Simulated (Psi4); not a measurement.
# PBE0/def2-SVPD run of C2HF3 (SMILES FC=C(F)F)

What is the vertical singlet–triplet gap of C2HF3 at PBE0/def2-SVPD? 

Program for the calculation: Psi4 1.11.

1 further run of the same task is left out (set aside as unsound or not needed).

### 1 The structure to begin with

C2HF3: 6 atoms, total charge 0, spin state singlet. As SMILES, `FC=C(F)F`. The coordinates come from a PBE0-D4/def2-TZVP relaxation.

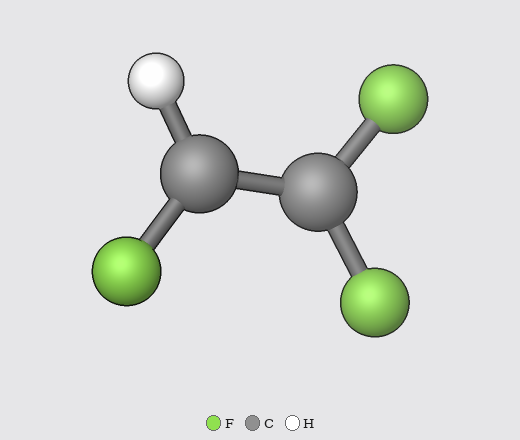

The structure, seen from a chosen angle (fluorine green, carbon grey, hydrogen white).

### 2 A single-point energy at PBE0/def2-SVPD

c2hf3.xyz reads:

```xyz
6
C2HF3
F     -0.886000    -0.775600     1.311900
C     -0.353300     0.181600     0.553600
C      0.342700    -0.121300    -0.526600
F      0.577800    -1.334100    -0.955300
F      0.885500     0.787000    -1.303100
H     -0.524600     1.198400     0.873400
```

job.py reads:

```python
import psi4

psi4.set_memory('1600 MB')
psi4.set_num_threads(1)
psi4.core.set_output_file('run.log', False)

with open('c2hf3.xyz') as f:
    atoms = ''.join(f.readlines()[2:])
mol = psi4.geometry('0 1\n' + atoms + 'symmetry c1')

options = {'basis': 'def2-SVPD', 'puream': True, 'e_convergence': 1e-09, 'd_convergence': 1e-08, 'scf_type': 'pk', 'dft_radial_points': 99, 'dft_spherical_points': 590}
psi4.set_options(options)

energy_value = psi4.energy("pbe0", molecule=mol)
print('E =', round(energy_value, 9))
```

Command:

```
$ python job.py
```

run.log:

```text
[...]
  Running in c1 symmetry.
[...]
  Nuclear repulsion =  173.973934715587177
[...]
  Multiplicity = 1
[...]
  Nalpha       = 20
  Nbeta        = 20
[...]
    Number of basis functions: 117
[...]
   @RKS iter   1:  -375.57494568084707   -1.08284e-01   3.71852e-03 ADIIS/DIIS
[...]
   @RKS iter  12:  -375.65496107253068   -2.04636e-12   1.89521e-09 DIIS
[...]
    Orbital Energies [Eh]
    ---------------------
    Doubly Occupied:
       1A    -24.845468     2A    -24.845110     3A    -24.819255
       4A    -10.422312     5A    -10.338528     6A     -1.335955
       7A     -1.275523     8A     -1.266921     9A     -0.821650
      10A     -0.684603    11A     -0.632531    12A     -0.612688
      13A     -0.574266    14A     -0.551776    15A     -0.502905
      16A     -0.498515    17A     -0.492180    18A     -0.471352
      19A     -0.426170    20A     -0.284479
[...]
  @RKS Final Energy:  -375.65496107253068
   => Energetics <=
    Nuclear Repulsion Energy =            173.9739347155871769
    One-Electron Energy =                -865.0794339075540620
    Two-Electron Energy =                 347.4029742364537583
    DFT Exchange-Correlation Energy =     -31.9524361170176050
    Empirical Dispersion Energy =           0.0000000000000000
    VV10 Nonlocal Energy =                  0.0000000000000000
    Total Energy =                       -375.6549610725306820
[...]
 Multipole Moments:
 ------------------------------------------------------------------------------------
     Multipole            Electronic (a.u.)      Nuclear  (a.u.)        Total (a.u.)
 ------------------------------------------------------------------------------------
 L = 1.  Multiply by 2.5417464519 to convert [e a0] to [Debye]
 Dipole X            :          0.7511843           -0.7984015           -0.0472172
 Dipole Y            :         -1.3465753            1.8358430            0.4892677
 Dipole Z            :         -1.2243083            1.3244476            0.1001393
 Magnitude           :                                                    0.5016376
[...]
```

On the terminal:

```text
E = -375.654961073
```

Run time: 20 s. Hardware: 1 thread of Intel Xeon Platinum 8488C (Sapphire Rapids), shared host; peak memory 0.69 GiB.

### 3 The triplet: energy and forces at UPBE0/def2-SVPD

c2hf3.in reads:

```
memory 1600 mb

molecule {
  0 3
  F     -0.886000    -0.775600     1.311900
  C     -0.353300     0.181600     0.553600
  C      0.342700    -0.121300    -0.526600
  F      0.577800    -1.334100    -0.955300
  F      0.885500     0.787000    -1.303100
  H     -0.524600     1.198400     0.873400
  units angstrom
  symmetry c1
  no_reorient
  no_com
}

set reference uks
set puream true
set e_convergence 1e-09
set d_convergence 1e-08
set scf_type pk
set dft_radial_points 99
set dft_spherical_points 590
set maxiter 200

result, w = gradient('pbe0/def2-SVPD', return_wfn=True)
oeprop(w, 'QUADRUPOLE', 'LOWDIN_CHARGES', 'MAYER_INDICES', title='PBE0')
print_variables()
```

Command:

```
$ psi4 -n 1 c2hf3.in c2hf3.out
```

c2hf3.out:

```text
[...]
  Running in c1 symmetry.
[...]
  Nuclear repulsion =  173.973934715587177
[...]
  Multiplicity = 3
[...]
  Nalpha       = 21
  Nbeta        = 19
[...]
    Number of basis functions: 117
[...]
   @UKS iter   1:  -375.42062370013429    4.60374e-02   3.17568e-03 DIIS/ADIIS
[...]
   @UKS iter  13:  -375.48735763673568   -9.89075e-12   8.56221e-09 DIIS
[...]
   @S^2 Observed:                2.007407182E+00
[...]
    Orbital Energies [Eh]
    ---------------------
    Alpha Occupied:
       1A    -24.844141     2A    -24.839560     3A    -24.839156
       4A    -10.387108     5A    -10.343771     6A     -1.331341
       7A     -1.287190     8A     -1.267865     9A     -0.851698
      10A     -0.686636    11A     -0.631529    12A     -0.621651
      13A     -0.594857    14A     -0.559687    15A     -0.532783
      16A     -0.499765    17A     -0.499408    18A     -0.466863
      19A     -0.438156    20A     -0.343470    21A     -0.117205
    Alpha Virtual:
      22A      0.013197    23A      0.036820    24A      0.064888
      25A      0.106520    26A      0.108827    27A      0.130285
[...]
  @UKS Final Energy:  -375.48735763673568
   => Energetics <=
    Nuclear Repulsion Energy =            173.9739347155871769
    One-Electron Energy =                -864.9255948879648486
    Two-Electron Energy =                 347.4565092768419845
    DFT Exchange-Correlation Energy =     -31.9922067412000537
    Empirical Dispersion Energy =           0.0000000000000000
    VV10 Nonlocal Energy =                  0.0000000000000000
    Total Energy =                       -375.4873576367356804
[...]
  -Total Gradient:
     Atom            X                  Y                   Z
    ------   -----------------  -----------------  -----------------
       1       -0.006618448798     0.000081422003     0.010114192070
       2        0.115467575913    -0.060187727333    -0.179813735131
       3       -0.113702252134     0.061089914092     0.177176326569
       4        0.001650042062     0.016117052125    -0.001600409542
       5        0.001373298096    -0.013801944989    -0.002905034474
       6        0.001827442771    -0.003303108855    -0.002968029073
[...]
 Multipole Moments:
 ------------------------------------------------------------------------------------
     Multipole            Electronic (a.u.)      Nuclear  (a.u.)        Total (a.u.)
 ------------------------------------------------------------------------------------
 L = 1.  Multiply by 2.5417464519 to convert [e a0] to [Debye]
 Dipole X            :         -8.8050310            8.7069131           -0.0981179
 Dipole Y            :         19.9700642          -19.5475160            0.4225482
 Dipole Z            :         14.3150333          -14.1410096            0.1740238
 Magnitude           :                                                    0.4673953
 L = 2.  Multiply by 1.3450342976 to convert [e a0^2] to [Debye ang]
 Quadrupole XX       :        -87.2693405           67.3339345          -19.9354060
 Quadrupole XY       :        -15.7764834           15.1984187           -0.5780647
[...]
```

Run time: 38 s. Hardware: 1 thread of Intel Xeon Platinum 8488C (Sapphire Rapids), shared host; peak memory 0.69 GiB.

### 4 Outcome

Level: PBE0/def2-SVPD.

| quantity | value |
| --- | --- |
| singlet: total energy | -375.65496 Eh |
| singlet: dipole moment | 1.28 D |
| singlet: HOMO energy | -7.74 eV |
| singlet: LUMO energy | 0.36 eV |
| singlet: HOMO–LUMO gap | 8.10 eV |
| triplet: total energy | -375.48736 Eh |
| triplet: dipole moment | 1.19 D |
| triplet: HOMO energy (highest over α and β) | -3.19 eV |
| triplet: ⟨S²⟩ | 2.007 |
| triplet: largest force on an atom | 11.416 eV/Å |
| vertical energy of the triplet above the singlet | 4.561 eV |

At this shape the triplet lies 4.56 eV (440 kJ/mol) above the singlet.
